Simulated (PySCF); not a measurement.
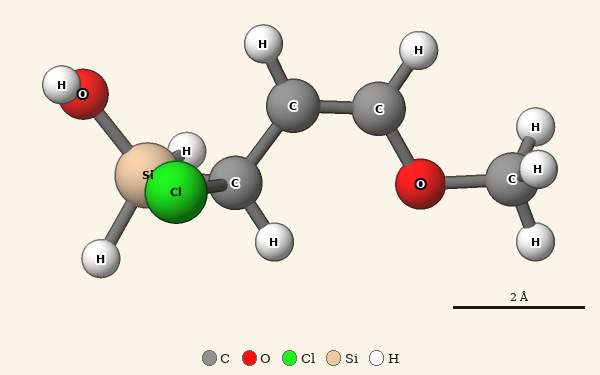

The structure as given in the input (ball-and-stick view, seen at a tilt).

# Excited-state calculation of C4H9ClO2Si

The run: excited-state calculation of C4H9ClO2Si. Method and program: TDDFT B3LYP/def2-SVPD, vertical, gas phase, core orbitals frozen in the response (PySCF 2.14.0).

The geometry comes from this level: GFN2-xTB. It belongs to a series of runs on one base structure; here: H on C replaced by OCH3.

Input file
```
{"job": {"kind": "uv", "xc": "B3LYP", "basis": "def2-SVPD", "nstates": 8, "ntriplets": 3}, "charge": 0, "multiplicity": 1}
C      2.642290     1.343848     1.277747
O      1.651373     0.615217     0.594547
C      0.379654     0.778892     1.055727
C     -0.633559     0.023708     0.643070
C     -0.491003    -1.070976    -0.340894
Cl    -1.171454    -2.592206     0.369597
Si    -1.467487    -0.779613    -1.971824
O     -3.051058    -0.718084    -1.642356
H      3.570623     1.186916     0.731254
H      2.408404     2.413793     1.299134
H      2.763603     0.984961     2.305855
H      0.230167     1.586859     1.764073
H     -1.622170     0.220591     1.025179
H      0.563458    -1.276256    -0.513244
H     -1.184799     0.543555    -2.503535
H     -1.141965    -1.892616    -2.861588
H     -3.453074    -1.356560    -1.055055
```

The first line tells a small driver script what to run in PySCF; the rest is the geometry in Å.

Hardware: 1 CPU thread, shared host.

Launched with:
```bash
OMP_NUM_THREADS=1 python <driver script> task.json out
```

What the program printed
```
coarse grid: 15344 points
cycle   1  E = -1057.2952362669  dE =  9.091e-01  |g| = 8.719e-01  |ddm| = 7.400e+00
cycle   2  E = -1057.0189854357  dE =  2.763e-01  |g| = 1.479e+00  |ddm| = 2.874e+00
cycle   3  E = -1057.4393358058  dE = -4.204e-01  |g| = 1.249e-01  |ddm| = 1.660e+00
cycle   4  E = -1057.4419531972  dE = -2.617e-03  |g| = 6.673e-02  |ddm| = 3.484e-01
cycle   5  E = -1057.4429417690  dE = -9.886e-04  |g| = 2.580e-02  |ddm| = 1.584e-01
cycle   6  E = -1057.4431059206  dE = -1.642e-04  |g| = 6.228e-03  |ddm| = 5.590e-02
cycle   7  E = -1057.4431142508  dE = -8.330e-06  |g| = 1.953e-03  |ddm| = 1.272e-02
final grid: 139272 points
cycle   8  E = -1057.5906346239  dE = -4.625e-05  |g| = 5.192e-03  |ddm| = 1.562e-01
cycle   9  E = -1057.5906286341  dE =  5.990e-06  |g| = 7.268e-03  |ddm| = 2.290e-02
cycle  10  E = -1057.5906413178  dE = -1.268e-05  |g| = 9.650e-04  |ddm| = 1.217e-02
cycle  11  E = -1057.5906415223  dE = -2.045e-07  |g| = 1.833e-04  |ddm| = 1.874e-03
cycle  12  E = -1057.5906415277  dE = -5.409e-09  |g| = 1.202e-04  |ddm| = 5.888e-04
cycle  13  E = -1057.5906415313  dE = -3.593e-09  |g| = 2.725e-05  |ddm| = 2.303e-04
cycle  14  E = -1057.5906415315  dE = -1.689e-10  |g| = 8.314e-06  |ddm| = 6.196e-05
```

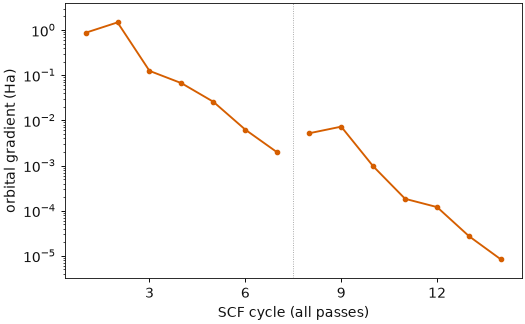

Convergence of the self-consistent field: orbital gradient against the SCF cycle. The dotted line marks the change from a coarse to the final integration grid. The first 7 cycles use a coarse grid, the final grid takes over at cycle 8, and the field converges after 14 cycles in all.

```
converged SCF energy = -1057.5906415315

Static polarisability (au): isotropic 102.763, principal 83.982 92.568 131.739

Singlet excitations
state   eV       nm        f      main configurations
  1   5.2879    234.5   0.13620   H->L 0.82, H->L+1 0.10
  2   5.7283    216.4   0.06975   H->L+1 0.71, H->L+2 0.22
  3   5.9562    208.2   0.14396   H->L+2 0.69, H->L+1 0.14
  4   6.2020    199.9   0.03196   H-1->L 0.85
  5   6.4243    193.0   0.15410   H->L+3 0.83
  6   6.4964    190.9   0.00151   H->L+4 0.88
  7   6.6764    185.7   0.01158   H-2->L 0.95
  8   6.8618    180.7   0.03821   H->L+5 0.67, H-1->L+1 0.17

Triplet excitations (Tamm-Dancoff, eV): 3.9204 5.2661 5.7021
```

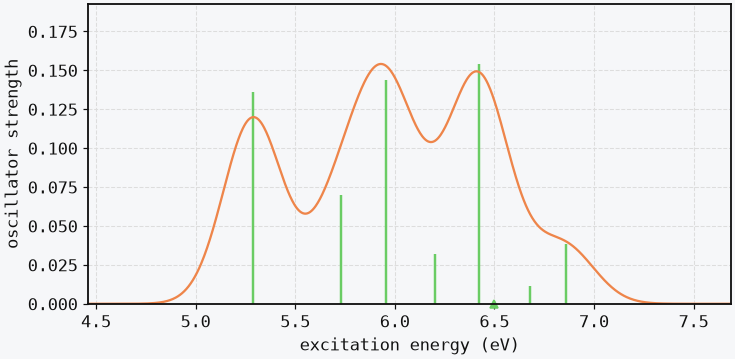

Computed excitations as sticks (degenerate states added up, dark ones marked on the axis), with a Gaussian envelope of 0.35 eV full width at half maximum, scaled to the tallest. Of the 8 states the lowest lies at 5.29 eV (f = 0.136); the strongest line is at 6.42 eV, or 193 nm (f = 0.154).

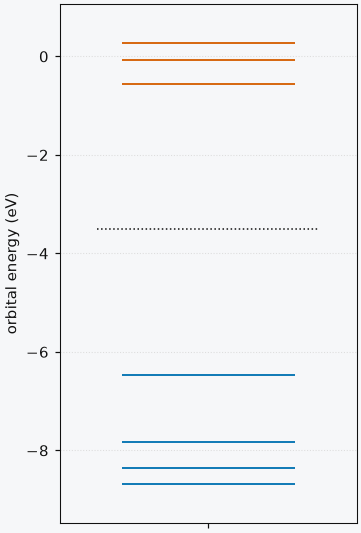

Orbital energies near the frontier; the dotted line parts filled from empty levels, and levels within 0.02 eV of each other stand side by side. Highest filled −6.47 eV, lowest empty −0.55 eV, 5.92 eV apart.

Results in brief

| quantity | value |
| --- | --- |
| outcome | converged |
| total energy | −1057.590642 hartree |
| HOMO | −6.47 eV |
| LUMO | −0.55 eV |
| dipole moment | 3.04 D |
| mean polarisability | 102.76 a.u. |
| lowest singlet excitation | 5.29 eV |
| wall time | 63 s |
| peak memory | 0.99 GiB |

Hardware used: one thread of Arm Neoverse V2. The machine was shared with other jobs.
